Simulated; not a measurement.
CH7NSi···HF

```xyz
12

Si   -0.5892   -0.0769    0.1195
F     1.1628   -3.2022    0.3314
H    -1.3836   -0.8568   -0.8615
H    -0.9562   -0.4558    1.5064
C    -0.8626    1.7498   -0.1405
H     1.1368   -2.2584    0.1768
N     1.0761   -0.5970   -0.0929
H    -1.9171    1.9991    0.0075
H    -0.2765    2.3438    0.5652
H    -0.5865    2.0526   -1.1537
H     1.4544   -0.4837   -1.0253
H     1.7417   -0.2144    0.5672
```

The product side of a reaction path; geometry: PBE0-D4/def2-TZVP.

These are results of an electronic-structure code, RKS PBE0-D4/def2-TZVPP, not measurements.

What can the converged electron density and electron localisation function tell about the bonding?

Answer. N7···H6 (1.68 Å): the density falls to about 0.37 e/Å³ on the way; the ELF dips to about 0.35 between them (a closed-shell contact with the geometry of a hydrogen bond).
Si–N (1.76 Å): ρ is about 1.1 e/Å³ halfway; the ELF peaks at about 0.95 between the atoms; a shared but strongly polarised pair.
C–Si (1.87 Å): ρ at the midpoint is about 0.99 e/Å³; the ELF peaks at about 0.95 between the atoms, as expected for a shared electron pair.
F–H (0.96 Å): ρ at the midpoint is about 4.5 e/Å³; the ELF climbs to about 0.95 towards the hydrogen, as it does in any bond to H (an ordinary covalent bond to hydrogen).

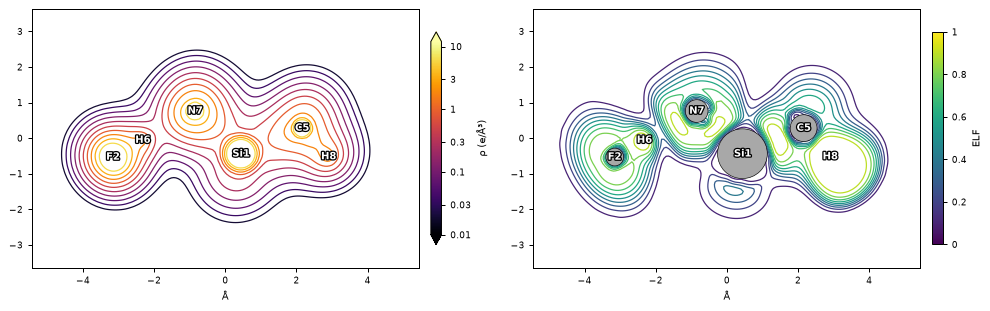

Computed electron density and electron localisation function on the plane of atoms Si1, C5 and H8, in this order. Grey discs cover the atomic cores in the ELF map. 

Timing: the PBE0-D4/def2-TZVPP run behind this (12 atoms in its input) took 6.5 s on 4 threads of AMD EPYC. Launch command: `dft run in.yaml --threads 4 --pin off --events-out ev --progress --plain --max-ram 9574MiB`. The host was shared with other jobs. The program was a development build.
